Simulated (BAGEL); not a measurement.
**A workflow on H2Se (hydrogen selenide)**

Aim: the energy (HF/6-31G*), then the energy (NEVPT2(2,2)/6-31G*), then a single-point energy (CASPT2(2,2)/6-31G*) of H2Se (hydrogen selenide). 

Program for the calculation: BAGEL 1.2.2.

## Step 1: The system as given

H2Se: 3 atoms, total charge 0, spin state singlet. SMILES: `[SeH2]`. The Se1–H3 distance was set to 1.980 Å, away from the relaxed value.

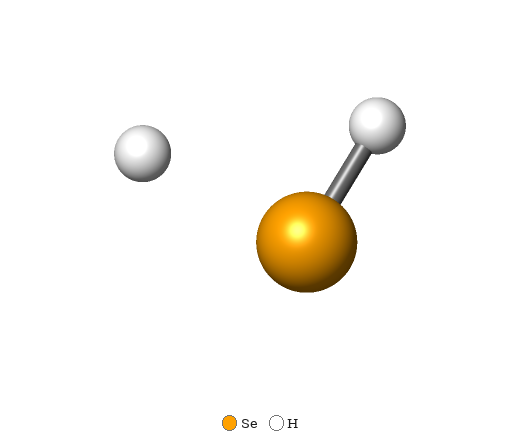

Viewed from a chosen angle; selenium orange, hydrogen white.

## Step 2: The energy at HF/6-31G(d) (density fitting with svp-jkfit, spherical functions) (run 1)

File hf.json:

```json
{ "bagel": [

{
  "title": "molecule",
  "basis": "6-31gs.json",
  "df_basis": "svp-jkfit",
  "angstrom": "false",
  "geometry": [
    { "atom": "Se", "xyz": [     1.83117107,    -0.16030925,     0.99526584 ] },
    { "atom": "H", "xyz": [     0.85752748,     2.42215268,     0.73767727 ] },
    { "atom": "H", "xyz": [    -1.14534411,    -1.54426529,    -0.80135726 ] }
  ]
},

{ "title": "hf" },

{ "title": "print", "file": "orbitals.molden", "orbitals": "true" }

]}
```

The basis set 6-31G* is read from a file made from the Basis Set Exchange's data (not shown).

Run with:

```bash
$ BAGEL_NUM_THREADS=1 BAGEL hf.json > hf.out
```

Output:

```text
* using 1 threads per process

  ===============================================================
  ===============================================================

  *** Geometry ***

  { "atom" : "Se", "xyz" : [      1.831171,     -0.160309,      0.995266 ] },
  { "atom" : "H", "xyz" : [      0.857527,      2.422153,      0.737677 ] },
  { "atom" : "H", "xyz" : [     -1.145344,     -1.544265,     -0.801357 ] },

  Number of auxiliary basis functions:      302

  Since a DF basis is specified, we compute 2- and 3-index integrals:
    o Being stored without compression. Storage requirement is 0.003 GB

  Number of basis functions:       36
  Number of electrons      :       36

    * METHOD: MOLECULE                             0.07

  *** RHF ***

  === Nuclear Repulsion ===
    21.5645644942

      * DIIS with orbital gradients will be used.

  === RHF iteration (6-31gs.json) ===
      0      -2400.58216415          0.01715407           0.01
      1      -2400.62268393          0.00861707           0.01
      2      -2400.62983667          0.00159689           0.01
      3      -2400.63032846          0.00044662           0.01
      4      -2400.63038264          0.00006055           0.01
      5      -2400.63038420          0.00001501           0.01
      6      -2400.63038429          0.00000371           0.01
      7      -2400.63038429          0.00000147           0.01
      8      -2400.63038429          0.00000028           0.01
      9      -2400.63038429          0.00000008           0.01
     10      -2400.63038429          0.00000002           0.01
     11      -2400.63038429          0.00000000           0.01
    * SCF iteration converged.

    * Permanent dipole moment:
           (    0.184229,    -0.246063,     0.075123) a.u.

    * METHOD: HF                                   0.23

    * METHOD: PRINT                                0.00

  ===============================================================
```

It took 0.44 s on 1 thread of Arm Neoverse V1, shared host.

## Step 3: A single-point energy at NEVPT2(2,2)/6-31G(d) (density fitting with svp-jkfit, spherical functions) (run 2)

File nevpt2.json:

```json
{ "bagel" : [

{
  "title" : "molecule",
  "basis" : "6-31gs.json",
  "df_basis" : "svp-jkfit",
  "angstrom" : "false",
  "geometry" : [
    { "atom" : "Se", "xyz" : [  1.83117107, -0.16030925,  0.99526584 ] },
    { "atom" : "H", "xyz" : [  0.85752748,  2.42215268,  0.73767727 ] },
    { "atom" : "H", "xyz" : [ -1.14534411, -1.54426529, -0.80135726 ] }
  ]
},
{ "title" : "hf" },
{ "title" : "casscf", "nstate" : 1, "nact" : 2, "nclosed" : 17, "active" : [17, 19], "maxiter" : 200, "natocc" : "true" },
{ "title" : "nevpt2", "nstate" : 1, "nact" : 2, "nclosed" : 17, "active" : [17, 19], "maxiter" : 200, "natocc" : "true", "ncore" : 9 },
{ "title" : "print", "file" : "orbitals.molden", "orbitals" : "true" }

]}
```

The basis set 6-31G* is read from a file made from the Basis Set Exchange's data (not shown).

Run with:

```bash
$ BAGEL_NUM_THREADS=1 BAGEL nevpt2.json > nevpt2.out
```

Output:

```text
* using 1 threads per process

  ===============================================================
  ===============================================================

  *** Geometry ***

  { "atom" : "Se", "xyz" : [      1.831171,     -0.160309,      0.995266 ] },
  { "atom" : "H", "xyz" : [      0.857527,      2.422153,      0.737677 ] },
  { "atom" : "H", "xyz" : [     -1.145344,     -1.544265,     -0.801357 ] },

  Number of auxiliary basis functions:      302

  Since a DF basis is specified, we compute 2- and 3-index integrals:
    o Being stored without compression. Storage requirement is 0.003 GB

  Number of basis functions:       36
  Number of electrons      :       36

    * METHOD: MOLECULE                             0.07

  *** RHF ***

[... 11 lines left out ...]
    * SCF iteration converged.
[... 1 line left out ...]
    * Permanent dipole moment:
[... 27 lines left out ...]
    * Second-order optimization converged. *
[... 1 line left out ...]
     guess   0:   closed 1.                   open ..

  === FCI iteration ===

      0  0     -2400.62885811     7.26e-02      0.00
      1  0     -2400.66478092     5.02e-03      0.00
      2  0 *   -2400.66501025     1.13e-15      0.00

     * ci vector, state   0, <S^2> = 0.0000
       2.     0.9702906071
       .2    -0.2419424266

    * METHOD: CASSCF                               0.47

    * freezing 9 orbitals

  === DF-NEVPT2 calculation ===

    * 3-index integral transformation done
    * assembly done

      NEVPT2 correlation energy:   -0.2412155157      0.01

          (+0)     -0.2015322266
          (+0)'    -0.0105723509
          (+1)     -0.0073910941
          (+1)'    -0.0000000000
          (+2)     -0.0006137080
          (-1)     -0.0192807972
          (-1)'     0.0000000000
          (-2)     -0.0018253390

      NEVPT2 total energy:       -2400.9062257694

    * METHOD: NEVPT2                               0.03

    * METHOD: PRINT                                0.00

  ===============================================================
```

Wall time 0.93 s (1 thread of Arm Neoverse V1, shared host).

## Step 4: The energy at CASPT2(2,2)/6-31G(d) (density fitting with svp-jkfit, spherical functions) (run 3)

File calc.json:

```json
{ "bagel" : [

{
  "title" : "molecule",
  "basis" : "6-31gs.json",
  "df_basis" : "svp-jkfit",
  "geometry" : [
    { "atom" : "Se", "xyz" : [  1.83117107, -0.16030925,  0.99526584 ] },
    { "atom" : "H", "xyz" : [  0.85752748,  2.42215268,  0.73767727 ] },
    { "atom" : "H", "xyz" : [ -1.14534411, -1.54426529, -0.80135726 ] }
  ]
},
{
  "title" : "hf"
},
{
  "title" : "casscf",
  "nstate" : 1,
  "nact" : 2,
  "nclosed" : 17,
  "nspin" : 0,
  "active" : [17, 19],
  "maxiter" : 200,
  "natocc" : "true"
},
{
  "title" : "print",
  "file" : "orbitals.molden",
  "orbitals" : "true"
},
{
  "title" : "smith",
  "method" : "caspt2",
  "ms" : "true",
  "xms" : "true",
  "sssr" : "true",
  "shift" : 0.2,
  "shift_imag" : "true",
  "ncore" : 9
}

]}
```

The basis set 6-31G* is read from a file made from the Basis Set Exchange's data (not shown).

Run with:

```bash
$ BAGEL_NUM_THREADS=1 BAGEL calc.json > calc.out
```

Output:

```text
* using 1 threads per process

  ===============================================================
  ===============================================================

  *** Geometry ***

  { "atom" : "Se", "xyz" : [      1.831171,     -0.160309,      0.995266 ] },
  { "atom" : "H", "xyz" : [      0.857527,      2.422153,      0.737677 ] },
  { "atom" : "H", "xyz" : [     -1.145344,     -1.544265,     -0.801357 ] },

  Number of auxiliary basis functions:      302

  Since a DF basis is specified, we compute 2- and 3-index integrals:
    o Being stored without compression. Storage requirement is 0.003 GB

  Number of basis functions:       36
  Number of electrons      :       36

    * METHOD: MOLECULE                             0.07

  *** RHF ***

[... 11 lines left out ...]
    * SCF iteration converged.
[... 1 line left out ...]
    * Permanent dipole moment:
[... 27 lines left out ...]
    * Second-order optimization converged. *
[... 9 lines left out ...]
     * ci vector, state   0, <S^2> = 0.0000
[... 16 lines left out ...]
    * Zeroth order energy : state  0       -0.7927028662
[... 4 lines left out ...]
       #      aibj      arbs      arbi      airj      risj      airs      arst      rist         Etot      error   time
[... 2 lines left out ...]
       0  -0.20105  -0.00226  -0.01984  -0.00767  -0.00084  -0.00965  -0.00000   0.00000   -0.2413114  0.0015970   0.01
       1  -0.20108  -0.00227  -0.01987  -0.00773  -0.00087  -0.00978  -0.00000  -0.00000   -0.2415938  0.0002545   0.01
       2  -0.20108  -0.00227  -0.01986  -0.00773  -0.00087  -0.00979  -0.00000  -0.00000   -0.2416010  0.0000381   0.01
       3  -0.20108  -0.00227  -0.01986  -0.00773  -0.00087  -0.00979  -0.00000  -0.00000   -0.2416011  0.0000063   0.01
       4  -0.20108  -0.00227  -0.01986  -0.00773  -0.00087  -0.00979   0.00000   0.00000   -0.2416011  0.0000008   0.01

      ------------------------------------------------------------------------------------------------------------------

    * CASPT2 energy : state  0    -2400.9076224845
        w/o shift correction      -2400.9066113891
        reference weight              0.9442368725

    * METHOD: SMITH                                0.07

  ===============================================================
```

Run time: 0.95 s. Hardware: 1 thread of Arm Neoverse V1, shared host.

## Step 5: Outcome

| quantity | value |
| --- | --- |
| run 1, HF/6-31G*: total energy | -2400.63038 Eh |
| run 1, HF/6-31G*: dipole moment | 0.80 D |
| run 1, HF/6-31G*: HOMO energy | -9.85 eV |
| run 1, HF/6-31G*: LUMO energy | 1.13 eV |
| run 1, HF/6-31G*: HOMO–LUMO gap | 10.98 eV |
| run 2, NEVPT2(2,2)/6-31G*: total energy | -2400.90623 Eh |
| run 3, CASPT2(2,2)/6-31G*: total energy | -2400.90762 Eh |
